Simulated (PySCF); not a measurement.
Geometry relaxation of C₂H₃NSi

C₂H₃NSi, computed with RKS PBE0-D4/def2-TZVP, density fitting (PySCF 2.14.0).

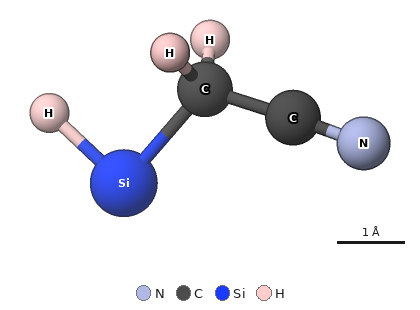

**Figure 1.** The starting structure (ball-and-stick view, seen at a tilt). Bond lengths as drawn: C–C 1.45 Å, C–H 1.11 to 1.12 Å, C–N 1.17 Å, C–Si 1.96 Å and H–Si 1.55 Å.

## The input
```python
import json, numpy as np
from pyscf import gto, scf, dft, mp, cc
EV, BOHR = 27.211386245988, 0.529177210903
mol = gto.M(atom="""
N 0.859767 -2.268807 1.450509
C 0.733443 -1.236314 0.908513
C 0.525398 0.025585 0.225710
Si -1.264943 0.342846 -0.497234
H 0.761520 0.881514 0.900088
H -0.824266 1.738174 -1.013296
H 1.239724 0.133305 -0.624930
""", basis="def2-tzvp", charge=0, spin=0, max_memory=4335, verbose=0)
def mean_field(mol, dm=None):
    mf = dft.RKS(mol, xc="pbe0").density_fit()
    mf.conv_tol = 1e-9; mf.grids.level = 4
    mf.kernel(dm0=dm)
    if not mf.converged: mf = mf.newton().run(mf.mo_coeff, mf.mo_occ)
    assert mf.converged
    return mf
def d4(mol):
    from pyscf.dispersion.dftd4 import DFTD4Dispersion
    real = gto.M(atom=[(mol.atom_pure_symbol(i), mol.atom_coord(i)) for i in range(7)], unit='B', charge=mol.charge, spin=None, basis='def2-svp', verbose=0)
    r = DFTD4Dispersion(real, xc="pbe0", atm=True).get_dispersion(grad=True); return r["energy"], r["gradient"]
def energy_and_gradient(mol, dm=None):
    mf = mean_field(mol, dm); e, g = d4(mol)
    return mf, (mf.e_tot + e) * EV, (mf.nuc_grad_method().kernel()[:7] + g) * EV / BOHR
out = {}
# rational-function steps on a BFGS-updated Hessian; the first Hessian (eV/A^2) comes from GFN2-xTB
H = np.load("h0.npy"); x = mol.atom_coords(unit="A").ravel(); dm = old = None; trust = 0.2; steps = []
for it in range(90):
    mol.set_geom_(x.reshape(-1, 3), unit="A"); mf, e, g = energy_and_gradient(mol, dm); g = g.ravel(); dm = mf.make_rdm1()
    print(f"relax step {it + 1}: E = {e:.6f} eV, largest force component {abs(g).max():.4f} eV/A", flush=True); steps.append([e, x.reshape(-1, 3).tolist(), (-g).reshape(-1, 3).tolist()])
    if abs(g).max() < 0.008: out['converged'] = True; break
    if old is not None:
        s, z = x - old[0], g - old[1]
        if s @ z > 1e-8: H = H + np.outer(z, z) / (s @ z) - np.outer(H @ s, H @ s) / (s @ H @ s)
        trust = max(0.03, trust / 2) if e > old[2] + 1e-4 else min(0.35, trust * 1.3)
    w, V = np.linalg.eigh(H); w = np.maximum(abs(w), 0.08); f = V.T @ g; M = np.diag(np.append(w, 0.0)); M[-1, :-1] = M[:-1, -1] = f
    dx = V @ (-f / (w - np.linalg.eigvalsh(M)[0])); big = np.linalg.norm(dx.reshape(-1, 3), axis=1).max(); dx *= min(1, trust / big)
    old = (x, g, e); x = x + dx
out.update(energy=e, forces=steps[-1][2], positions=steps[-1][1], steps=steps)
out['s2'] = mf.spin_square()[0]; out['nelec'] = mol.nelec
print(f"Total energy {out['energy']:.6f} eV, <S^2> {out['s2']:.4f}")
json.dump(out, open("out.json", "w"), default=float)
```

Launched with:
```bash
OMP_NUM_THREADS=2 python run.py
```

## What the program printed
```
relax step 1: E = -11481.927885 eV, largest force component 2.2091 eV/A
relax step 2: E = -11481.976872 eV, largest force component 0.2618 eV/A
relax step 3: E = -11481.978128 eV, largest force component 0.0608 eV/A
relax step 4: E = -11481.978275 eV, largest force component 0.0261 eV/A
relax step 5: E = -11481.978287 eV, largest force component 0.0027 eV/A
```

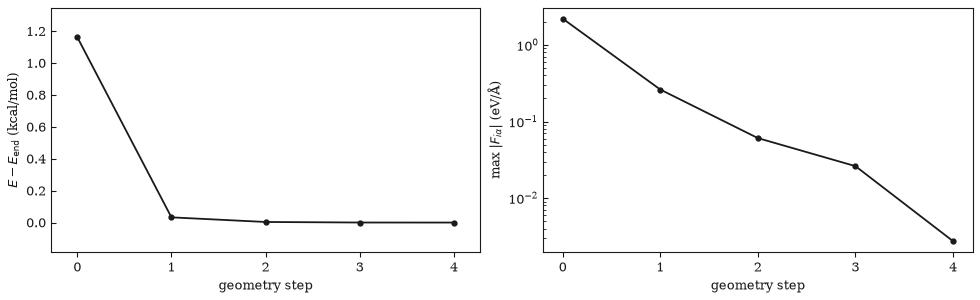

**Figure 2.** Progress of the relaxation, step by step (the first geometry is step 0 here and step 1 in the log).

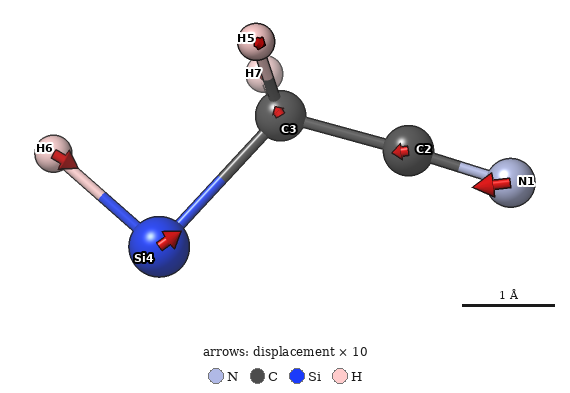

**Figure 3.** The starting structure with the displacements as red arrows, magnified 10 times (ball-and-stick view, seen at a tilt). The two geometries are laid on each other by the best rigid fit. The atom that moves furthest after the best rigid fit is N1 (0.043 Å). By element the largest moves are N 0.043 Å, H 0.033 Å, Si 0.031 Å, C 0.019 Å. Among the contacts that change: C3–Si4 1.957 → 1.931 Å, Si4–H6 1.552 → 1.528 Å, N1–C2 1.173 → 1.151 Å, C3–H7 1.116 → 1.098 Å. The energy falls by 1.16 kcal/mol in 4 geometry steps. The largest force component goes from 2.2 to 0.0027 eV/Å. (Atoms are counted from 1 in the order of the input.)

```
Total energy -11481.978287 eV, <S^2> 0.0000
```

## Trajectory as extended XYZ (Å, eV, eV/Å), 5 frames, from step=1 to step=5
```
7
Properties=species:S:1:pos:R:3:forces:R:3 step=1 energy=-11481.92788
N     0.8598   -2.2688    1.4505   -0.2686   2.2091  -1.1529
C     0.7334   -1.2363    0.9085    0.1711  -1.8601   0.9442
C     0.5254    0.0256    0.2257    0.2407   0.3393  -0.0977
Si   -1.2649    0.3428   -0.4972    0.4079   0.1774   0.0496
H     0.7615    0.8815    0.9001   -0.1229  -0.4516  -0.2756
H    -0.8243    1.7382   -1.0133   -0.0762  -0.3025   0.1131
H     1.2397    0.1333   -0.6249   -0.3522  -0.1115   0.4194
7
Properties=species:S:1:pos:R:3:forces:R:3 step=2 energy=-11481.97687
N     0.8408   -2.2363    1.4284    0.0053  -0.1894   0.0947
C     0.7212   -1.2241    0.8973   -0.0061   0.2618  -0.1307
C     0.5323    0.0387    0.2226   -0.0720  -0.1488   0.0519
Si   -1.2403    0.3378   -0.4836   -0.0400  -0.1402   0.0564
H     0.7670    0.8672    0.8989    0.0154   0.0641   0.0434
H    -0.8285    1.7035   -1.0034    0.0474   0.1366  -0.0523
H     1.2371    0.1297   -0.6108    0.0498   0.0159  -0.0632
7
Properties=species:S:1:pos:R:3:forces:R:3 step=3 energy=-11481.97813
N     0.8423   -2.2348    1.4315   -0.0024  -0.0306   0.0134
C     0.7247   -1.2217    0.8987    0.0071   0.0168  -0.0043
C     0.5307    0.0364    0.2232    0.0038  -0.0060  -0.0024
Si   -1.2441    0.3310   -0.4769    0.0184   0.0608  -0.0216
H     0.7662    0.8700    0.8969   -0.0031   0.0076   0.0003
H    -0.8261    1.7062   -1.0085   -0.0216  -0.0532   0.0178
H     1.2336    0.1298   -0.6148   -0.0023   0.0047  -0.0031
7
Properties=species:S:1:pos:R:3:forces:R:3 step=4 energy=-11481.97827
N     0.8396   -2.2369    1.4306   -0.0050   0.0214  -0.0125
C     0.7240   -1.2225    0.8986    0.0041  -0.0261   0.0145
C     0.5309    0.0362    0.2238    0.0084   0.0129  -0.0051
Si   -1.2430    0.3339   -0.4785   -0.0012  -0.0048   0.0037
H     0.7652    0.8700    0.8982   -0.0032  -0.0055  -0.0053
H    -0.8259    1.7054   -1.0081    0.0021   0.0020  -0.0014
H     1.2346    0.1311   -0.6138   -0.0053   0.0000   0.0061
7
Properties=species:S:1:pos:R:3:forces:R:3 step=5 energy=-11481.97829
N     0.8387   -2.2366    1.4307   -0.0019  -0.0009  -0.0007
C     0.7239   -1.2223    0.8988    0.0023   0.0024   0.0004
C     0.5311    0.0366    0.2238   -0.0004  -0.0027  -0.0009
Si   -1.2434    0.3335   -0.4773   -0.0002  -0.0009   0.0017
H     0.7649    0.8704    0.8980   -0.0006   0.0012   0.0012
H    -0.8261    1.7043   -1.0089    0.0000   0.0008  -0.0012
H     1.2343    0.1315   -0.6137    0.0007   0.0002  -0.0004
```

## Summary

- outcome: converged
- total energy: −11481.9783 eV
- largest force (length of the vector) at the end: 0.003 eV/Å
- hardware: 2 threads of Oxide Virtual Turin-like, 27 GiB of memory available, shared host
- wall time: 46 s (CPU time 86 s)
- peak memory: 1.4 GiB
